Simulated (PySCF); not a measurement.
## Geometry relaxation of C₂H₆N₂SSi

System: C₂H₆N₂SSi.
Method: PBE0-D3(BJ)/def2-SVP geometry optimisation, gas phase (PySCF 2.14.0).

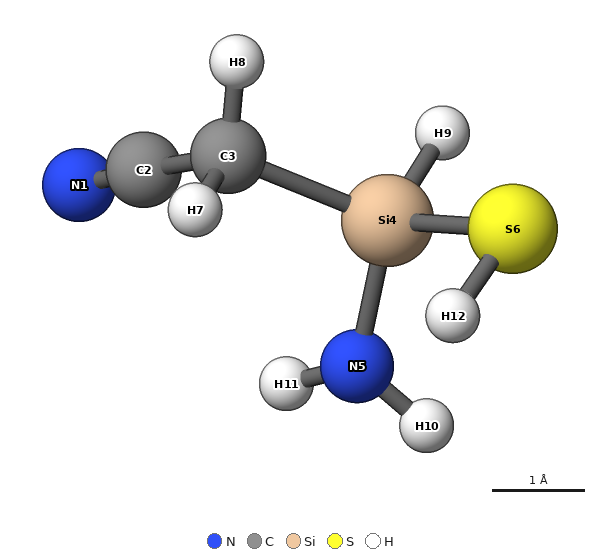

Figure 1. The input geometry (ball-and-stick view, seen at a tilt; atoms are numbered from 1 in the order of the input).

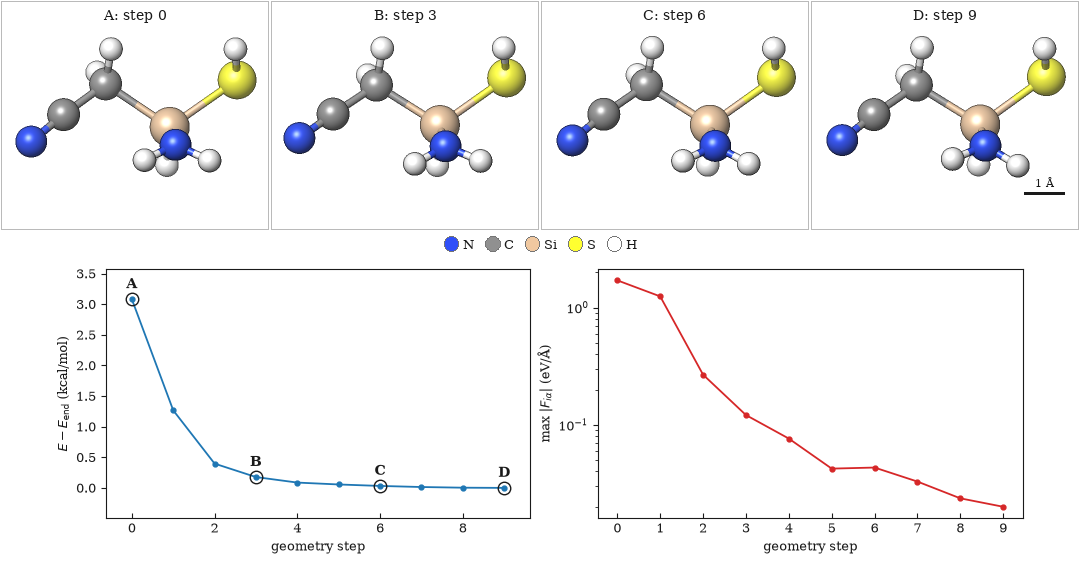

Figure 2. Frames of the relaxation (ball-and-stick view, seen at a tilt) above the curves, on which the letters mark them (steps are counted from 0).

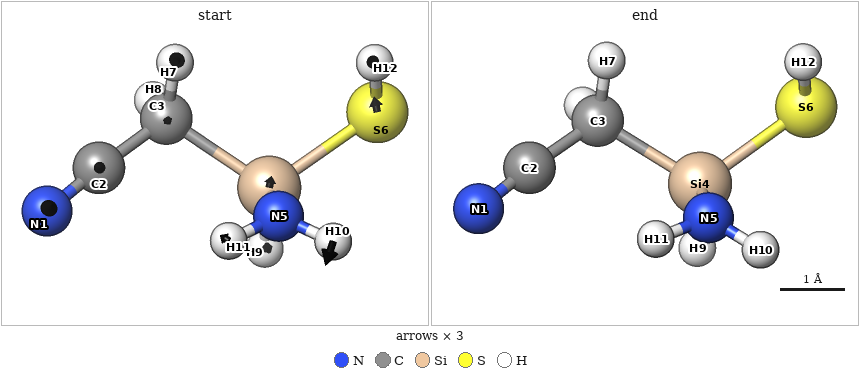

Figure 3. Before (left) and after (right) the relaxation, at one scale (ball-and-stick view, seen at a tilt). The black arrows give the displacements, magnified 3 times. The atom that moves furthest after the best rigid fit is H10 (0.14 Å). Largest moves by element: H 0.14 Å, N 0.13 Å, S 0.08 Å, Si 0.06 Å, C 0.06 Å. Distances before and after: Si4–H9 1.434 → 1.493 Å, C3–Si4 1.964 → 1.906 Å, C3–H8 1.066 → 1.101 Å, Si4–N5 1.692 → 1.718 Å. Among the angles that change: N5–Si4–H9 122.0° → 118.7°, C2–C3–Si4 107.8° → 110.4°, Si4–S6–H12 96.3° → 93.8°. Over 9 geometry steps the energy falls by 3.08 kcal/mol. The largest force component goes from 1.7 to 0.02 eV/Å. (Atoms are counted from 1 in the order of the input.)

The input that produced these results follows, with the program's output.

Input:
```
{"job": {"xc": "PBE0", "basis": "def2-SVP", "d3": "d3bj", "grid": 1, "shake": 0.01, "kind": "geom"}, "charge": 0, "multiplicity": 1}
N     -1.423090    -2.683700     0.051520
C     -1.427920    -1.518190     0.038330
C     -1.346240    -0.093910     0.010570
Si     0.452010     0.391860    -0.612840
N      1.495780    -0.398690     0.459050
S      0.765660     2.507310    -0.396110
H     -1.490040     0.284540     1.028210
H     -2.084280     0.315370    -0.640250
H      0.512590     0.175810    -2.029020
H      2.474780    -0.153020     0.480950
H      1.367510    -1.378470     0.663860
H      0.742950     2.522830     0.936700
```

The first line tells a small driver script what to run in PySCF; the rest is the geometry in Å.

Run as:
```bash
OMP_NUM_THREADS=1 python <driver script> task.json out
```

Output:
```
step   0  E = -876.23090430  max force = 0.033177
step   1  E = -876.23379553  max force = 0.024209
step   2  E = -876.23518276  max force = 0.005203
step   3  E = -876.23553274  max force = 0.002355
step   4  E = -876.23567635  max force = 0.001484
step   5  E = -876.23572551  max force = 0.000822
step   6  E = -876.23576367  max force = 0.000840
step   7  E = -876.23579183  max force = 0.000638
step   8  E = -876.23580930  max force = 0.000459
step   9  E = -876.23581468  max force = 0.000390
optimisation converged
```

Trajectory as extended XYZ (Å, eV, eV/Å), 9 of the 10 frames kept, from step=0 to step=9:
```
12
Properties=species:S:1:pos:R:3:forces:R:3 step=0 energy=-23843.45738
N    -1.4231   -2.6837    0.0515    0.0384   0.6971   0.0011
C    -1.4279   -1.5182    0.0383   -0.1388  -1.4822  -0.0260
C    -1.3462   -0.0939    0.0106    1.7060   0.0292   0.2526
Si    0.4520    0.3919   -0.6128   -1.3001   0.8092   1.3714
N     1.4958   -0.3987    0.4591    0.4287  -0.2816   0.2919
S     0.7657    2.5073   -0.3961   -0.0052   0.0193  -0.6959
H    -1.4900    0.2845    1.0282    0.0058   0.2470   0.1248
H    -2.0843    0.3154   -0.6402   -0.9017   0.5687  -0.7481
H     0.5126    0.1758   -2.0290    0.0723  -0.2364  -1.1468
H     2.4748   -0.1530    0.4809    0.2129   0.0792  -0.0059
H     1.3675   -1.3785    0.6639   -0.0984  -0.3306   0.0815
H     0.7429    2.5228    0.9367   -0.0198  -0.1189   0.4995
12
Properties=species:S:1:pos:R:3:forces:R:3 step=1 energy=-23843.53605
N    -2.1514   -2.1702    0.5715   -0.1821  -1.2209   0.1303
C    -1.7485   -1.1229    0.3212   -0.0465   1.2449   0.0477
C    -1.3040    0.2327    0.0739   -0.0400  -0.0241  -0.2220
Si    0.4647    0.2310   -0.6311    0.1909   0.0837  -0.3628
N     1.4524   -0.7355    0.3918   -0.2834  -0.0773   0.1036
S     1.2792    2.2048   -0.6976   -0.0143   0.0372   0.2471
H    -1.3255    0.8003    1.0216    0.0548  -0.0698  -0.0780
H    -2.0136    0.7246   -0.6267    0.3199  -0.1055   0.1416
H     0.4192   -0.1334   -2.0872   -0.1420  -0.0321   0.1509
H     2.4571   -0.6340    0.3357    0.1161  -0.0178  -0.0344
H     1.1819   -1.6851    0.6381    0.0052   0.1090  -0.0062
H     1.3571    2.2831    0.6552    0.0213   0.0726  -0.1178
12
Properties=species:S:1:pos:R:3:forces:R:3 step=2 energy=-23843.57380
N    -2.0981   -2.2026    0.5625    0.1786   0.0164  -0.0885
C    -1.7378   -1.1256    0.3281   -0.2676   0.0947   0.1383
C    -1.2911    0.2295    0.0707   -0.0427  -0.1493  -0.0324
Si    0.4678    0.2413   -0.6436    0.1071   0.0295  -0.0860
N     1.4247   -0.7366    0.3946    0.0378   0.0615   0.0186
S     1.2788    2.2222   -0.6890   -0.0289  -0.0255   0.0322
H    -1.3008    0.7968    1.0151    0.0166   0.0105  -0.0024
H    -1.9828    0.7244   -0.6310    0.0431  -0.0021   0.0144
H     0.3797   -0.1352   -2.0876   -0.0163   0.0158   0.0208
H     2.4346   -0.6662    0.3377    0.0074  -0.0525  -0.0097
H     1.1262   -1.6724    0.6514   -0.0329   0.0048   0.0111
H     1.3674    2.3197    0.6576   -0.0023  -0.0038  -0.0163
12
Properties=species:S:1:pos:R:3:forces:R:3 step=3 energy=-23843.58333
N    -2.0483   -2.2188    0.5505    0.1063   0.1211  -0.0541
C    -1.7359   -1.1224    0.3345   -0.1208  -0.0792   0.0524
C    -1.2919    0.2306    0.0724    0.0352  -0.0851   0.0223
Si    0.4700    0.2464   -0.6485   -0.0158  -0.0264   0.0462
N     1.4165   -0.7349    0.3963    0.0896   0.0688  -0.0124
S     1.2758    2.2278   -0.6882   -0.0219  -0.0095  -0.0321
H    -1.2946    0.8009    1.0147    0.0002   0.0292   0.0041
H    -1.9773    0.7271   -0.6299   -0.0391   0.0332  -0.0248
H     0.3645   -0.1323   -2.0880    0.0246   0.0173  -0.0275
H     2.4281   -0.6943    0.3319   -0.0186  -0.0425  -0.0102
H     1.0950   -1.6598    0.6642   -0.0383  -0.0117   0.0146
H     1.3668    2.3249    0.6567   -0.0014  -0.0154   0.0215
12
Properties=species:S:1:pos:R:3:forces:R:3 step=4 energy=-23843.58723
N    -1.9966   -2.2307    0.5383    0.0131   0.0600  -0.0055
C    -1.7288   -1.1201    0.3386    0.0057  -0.0763  -0.0105
C    -1.2940    0.2341    0.0760    0.0284   0.0069   0.0240
Si    0.4684    0.2499   -0.6492   -0.0470  -0.0445   0.0490
N     1.4114   -0.7331    0.3974    0.0538   0.0331  -0.0122
S     1.2689    2.2311   -0.6892   -0.0088   0.0155  -0.0214
H    -1.2927    0.8091    1.0159   -0.0101   0.0135  -0.0010
H    -1.9794    0.7316   -0.6265   -0.0333   0.0153  -0.0105
H     0.3581   -0.1274   -2.0889    0.0308   0.0113  -0.0231
H     2.4226   -0.7238    0.3197   -0.0123  -0.0257  -0.0154
H     1.0669   -1.6465    0.6781   -0.0241  -0.0005   0.0126
H     1.3639    2.3211    0.6562    0.0037  -0.0088   0.0140
12
Properties=species:S:1:pos:R:3:forces:R:3 step=6 energy=-23843.58961
N    -1.9405   -2.2457    0.5302   -0.0345  -0.0302   0.0195
C    -1.7092   -1.1261    0.3397    0.0432   0.0160  -0.0208
C    -1.2972    0.2361    0.0815   -0.0149   0.0219  -0.0054
Si    0.4638    0.2586   -0.6471   -0.0018   0.0072  -0.0159
N     1.4075   -0.7289    0.3943   -0.0125  -0.0047   0.0069
S     1.2561    2.2438   -0.6857   -0.0044   0.0066   0.0144
H    -1.3016    0.8129    1.0204   -0.0009  -0.0100   0.0010
H    -1.9917    0.7276   -0.6186    0.0105  -0.0156   0.0068
H     0.3628   -0.1112   -2.0908    0.0024   0.0058   0.0058
H     2.4146   -0.7663    0.2848    0.0053  -0.0089  -0.0147
H     1.0326   -1.6236    0.6980    0.0020   0.0098   0.0081
H     1.3717    2.3181    0.6598    0.0056   0.0021  -0.0055
12
Properties=species:S:1:pos:R:3:forces:R:3 step=7 energy=-23843.59038
N    -1.9262   -2.2531    0.5323   -0.0254  -0.0325   0.0135
C    -1.6997   -1.1329    0.3398    0.0227   0.0328  -0.0078
C    -1.2978    0.2330    0.0830   -0.0196  -0.0040  -0.0099
Si    0.4625    0.2657   -0.6468    0.0153   0.0266  -0.0258
N     1.4079   -0.7253    0.3898   -0.0213  -0.0083   0.0070
S     1.2480    2.2544   -0.6794   -0.0045  -0.0032   0.0175
H    -1.3073    0.8085    1.0227    0.0045  -0.0085   0.0018
H    -1.9971    0.7193   -0.6159    0.0177  -0.0134   0.0052
H     0.3658   -0.0975   -2.0926   -0.0074   0.0036   0.0092
H     2.4116   -0.7854    0.2607    0.0070  -0.0035  -0.0086
H     1.0207   -1.6100    0.7077    0.0077   0.0077   0.0047
H     1.3801    2.3183    0.6652    0.0033   0.0027  -0.0068
12
Properties=species:S:1:pos:R:3:forces:R:3 step=8 energy=-23843.59085
N    -1.9248   -2.2586    0.5378   -0.0075  -0.0138   0.0028
C    -1.6945   -1.1399    0.3406    0.0001   0.0230   0.0040
C    -1.2973    0.2276    0.0835   -0.0096  -0.0234  -0.0053
Si    0.4623    0.2724   -0.6474    0.0140   0.0236  -0.0148
N     1.4106   -0.7215    0.3840   -0.0129  -0.0054  -0.0010
S     1.2397    2.2648   -0.6709   -0.0034  -0.0058   0.0099
H    -1.3104    0.8016    1.0240    0.0050  -0.0009   0.0008
H    -1.9993    0.7099   -0.6150    0.0114  -0.0033   0.0011
H     0.3670   -0.0831   -2.0949   -0.0077   0.0018   0.0051
H     2.4112   -0.7974    0.2386    0.0040   0.0004  -0.0012
H     1.0168   -1.5986    0.7139    0.0060   0.0032   0.0015
H     1.3872    2.3180    0.6723    0.0006   0.0006  -0.0028
12
Properties=species:S:1:pos:R:3:forces:R:3 step=9 energy=-23843.59100
N    -1.9302   -2.2607    0.5425    0.0025   0.0008  -0.0027
C    -1.6945   -1.1435    0.3421   -0.0070   0.0066   0.0064
C    -1.2964    0.2233    0.0837    0.0008  -0.0200   0.0006
Si    0.4626    0.2756   -0.6484    0.0040   0.0085  -0.0010
N     1.4137   -0.7196    0.3792   -0.0020  -0.0022  -0.0071
S     1.2344    2.2700   -0.6649   -0.0015  -0.0020   0.0021
H    -1.3098    0.7971    1.0243    0.0022   0.0035  -0.0004
H    -1.9985    0.7049   -0.6149    0.0021   0.0027  -0.0006
H     0.3658   -0.0750   -2.0968   -0.0030   0.0013   0.0000
H     2.4132   -0.7990    0.2281    0.0008   0.0017   0.0020
H     1.0195   -1.5947    0.7141    0.0017   0.0001  -0.0001
H     1.3888    2.3167    0.6776   -0.0004  -0.0009   0.0006
```

Summary:

```tsv
quantity	value
outcome	converged
total energy	−876.235815 hartree
dipole moment	2.47 D
point group	C1
hardware	1 CPU thread, shared host
wall time	65 s
peak memory	0.51 GiB
```

Hardware used: one thread of Arm Neoverse V1. The machine was shared with other jobs.
